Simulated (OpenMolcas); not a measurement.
# One shape, several levels: SiH (SMILES [SiH])

We compute a comparison of 3 runs (U-r2SCAN/6-311G, UPBE0/6-311G, ROCCSD(T)/6-311G) of SiH. 

Program for the calculation: OpenMolcas 26.06.

1 further run of the same task is left out (set aside as unsound or not needed).

## (1) The structure to begin with

SiH has 2 atoms, charge 0, and is taken as a doublet. As SMILES, `[SiH]`. The Si1–H2 distance was set to 1.915 Å, away from the relaxed value.

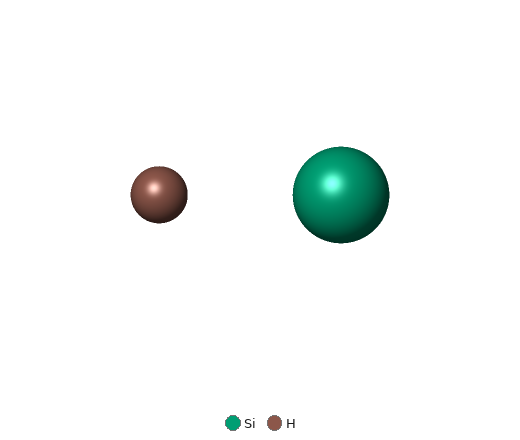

The structure, seen from a chosen angle (silicon teal, hydrogen brown).

## (2) The energy at U-r2SCAN/6-311G (run 1)

File test.inp:

```
&GATEWAY
 BASLIB
 $CurrDir
 COORD
 2
 angstrom
 Si       0.000000       0.000000      -0.390460
 H        0.000000       0.000000       1.524140
 BASIS
 6-311G
 GROUP
 NoSym

&SEWARD
 GRIDINPUT
 Grid=UltraFine
 End of Grid

&SCF
 UHF
 SPIN
 2
 KSDFT
 2
 1.0 MGGA_X_R2SCAN
 1.0 MGGA_C_R2SCAN
 THRESHOLDS
 1e-10 1e-07 1e-07 1e-05
 PRORBITALS
 1 1
```

The basis set 6-311G is read from a file made from the Basis Set Exchange's data (not shown).

Started as:

```console
$ export MOLCAS_MEM=1860
$ pymolcas test.inp > test.log
```

Log:

```text
--- Start Module: gateway ---
[...]
--- Stop Module: gateway /rc=_RC_ALL_IS_WELL_ ---
--- Start Module: seward ---
[...]
      Basis functions           24
--- Stop Module: seward /rc=_RC_ALL_IS_WELL_ ---
--- Start Module: scf ---
[...]
       Convergence after  32 Iterations
[...]
::    Total KS-DFT energy                            -289.9246358693
[...]
      Total spin, S                                     0.5024383366
[...]
      Total electronic charge=   15.000000
      Total            charge=   -0.000000
[...]
      Dipole Moment (debye):
      Origin of the operator (angstrom)=    0.0000    0.0000   -0.3239
                   X=  2.6859E-13               Y=  1.7828E-11               Z= -7.0303E-01           Total=  7.0303E-01
      Quadrupole Moment (debye*angstrom):
[...]
--- Stop Module: scf /rc=_RC_ALL_IS_WELL_ ---
[...]
```

Run time: 9.6 s. Hardware: 1 thread of Arm Neoverse V2, shared host; peak memory 0.37 GiB.

## (3) A single-point energy at UPBE0/6-311G (run 2)

File test.inp:

```
* HSi Kohn-Sham DFT
>>> EXPORT MOLCAS_PRINT=2

&GATEWAY
  BasLib = $CurrDir
  Coord
  2
  angstrom
  Si       0.000000       0.000000      -0.390460
  H        0.000000       0.000000       1.524140
  Basis = 6-311G
  Group = NoSym

&SEWARD
  GridInput
  Grid=UltraFine
  End of Grid

&SCF
  UHF
  Spin = 2
  KSDFT = PBE0
  Thresholds = 1e-10 1e-07 1e-07 1e-05
  PrOrbitals = 1 1
```

The basis set 6-311G is read from a file made from the Basis Set Exchange's data (not shown).

Started as:

```console
$ export MOLCAS_MEM=1860
$ pymolcas test.inp > test.log
```

Log:

```text
--- Start Module: gateway ---
[...]
--- Stop Module: gateway /rc=_RC_ALL_IS_WELL_ ---
--- Start Module: seward ---
[...]
      Basis functions           24
--- Stop Module: seward /rc=_RC_ALL_IS_WELL_ ---
--- Start Module: scf ---
[...]
       Convergence after  12 Iterations
[...]
::    Total KS-DFT energy                            -289.8327372770
[...]
      Total spin, S                                     0.5015268961
[...]
      Total electronic charge=   15.000000
      Total            charge=   -0.000000
[...]
      Dipole Moment (debye):
      Origin of the operator (angstrom)=    0.0000    0.0000   -0.3239
                   X=  1.2406E-15               Y=  1.0843E-15               Z= -7.3623E-01           Total=  7.3623E-01
      Quadrupole Moment (debye*angstrom):
[...]
--- Stop Module: scf /rc=_RC_ALL_IS_WELL_ ---
[...]
```

Wall time 3.6 s (1 thread of Arm Neoverse V2, shared host); peak memory 0.37 GiB.

## (4) A single-point energy at ROCCSD(T)/6-311G (run 3)

File test.input:

```
* HSi CCSD(T)
>>> EXPORT MOLCAS_PRINT=2
&GATEWAY
BasLib = $CurrDir
Coord
2
angstrom
Si       0.000000       0.000000      -0.390460
H        0.000000       0.000000       1.524140
Basis = 6-311G
Group = NoSym
&SEWARD
&SCF
UHF
Spin = 2
Thresholds = 1e-10 1e-07 1e-07 1e-05
PrOrbitals = 1 1
&RASSCF
FileOrb = $Project.UnaOrb
Spin = 2
Nactel = 1 0 0
Inactive = 7
Ras2 = 1
OutOrbitals = Canonical
OrbListing = Nothing
&MOTRA
JobIph
Frozen = 5
&CCSDT
CCT
Triples = 3
Iterations = 80
Accuracy = 1e-08
Extrapolation = 5 4
```

The basis set 6-311G is read from a file made from the Basis Set Exchange's data (not shown).

Started as:

```console
$ export MOLCAS_MEM=1860
$ pymolcas test.input > test.log
```

Log:

```text
--- Start Module: gateway ---
[...]
--- Stop Module: gateway /rc=_RC_ALL_IS_WELL_ ---
[...]
      Basis functions           24
[...]
       Convergence after  14 Iterations
[...]
::    Total SCF energy                               -289.3907209806
[...]
      Total spin, S                                     0.5159463275
[...]
      Number of active orbitals                  1
[...]
      Spin quantum number                      0.5
[...]
      Active orbitals                            1
[...]
      Number of CSFs                             1
[...]
      Number of root(s) required                 1
[...]
      Convergence after  7 iterations
[...]
      printout of CI-coefficients larger than  0.05 for root  1
      energy=    -289.389553
      conf/sym  1     Coeff  Weight
             1  u   1.00000 1.00000
      Natural orbitals and occupation numbers for root  1
      sym 1:   1.000000
      ************************************************************************************************************************
      *                                                    Final results                                                     *
[...]
::    RASSCF root number  1 Total energy:   -289.38955260
[...]
      Total electronic charge=   15.000000
      Total            charge=   -0.000000
[...]
      Dipole Moment (debye):
      Origin of the operator (angstrom)=    0.0000    0.0000   -0.3239
                   X=  8.9592E-08               Y= -1.3641E-07               Z= -9.8868E-01           Total=  9.8868E-01
      Quadrupole Moment (debye*angstrom):
[...]
--- Start Module: motra ---
[...]
      *** WARNING: Default frozen orbitals is overwritten by user input.
      *** Default values:   2
[...]
--- Stop Module: motra /rc=_RC_ALL_IS_WELL_ ---
--- Start Module: ccsdt ---
[...]
      Convergence after                    18  Iterations
      Total energy (diff) :    -289.44592699       0.00000001
[...]
 METHOD                       : CCSD+T(CCSD)+<T3(1)WT1>+<T3(1)UT2> = CCSD(T)
[...]
       CCSD     =      -289.4459269885198
[...]
--- Stop Module: ccsdt /rc=_RC_ALL_IS_WELL_ ---
[...]
```

Run time: 2.4 s. Hardware: 1 thread of Arm Neoverse V2, shared host; peak memory 0.37 GiB.

## (5) The series

```csv
run,level,integration grid,frozen core orbitals,energy (Eh),dipole moment (D),HOMO energy (eV),LUMO energy (eV),wall time
1,U-r2SCAN/6-311G,UltraFine,–,-289.924636,0.70,-4.98,-4.34,9.6 s
2,UPBE0/6-311G,UltraFine,–,-289.832737,0.74,-5.72,-3.58,3.6 s
3,ROCCSD(T)/6-311G,–,5,-289.446575,–,–,–,2.4 s
```

## (6) Summary of results

```
             quantity          value
  run 3: total energy  -289.44658 Eh
run 3: (T) correction      -0.65 mEh
```

Totals of different functionals can't be ranked against each other. All runs together took 16 s, the longest 9.6 s.
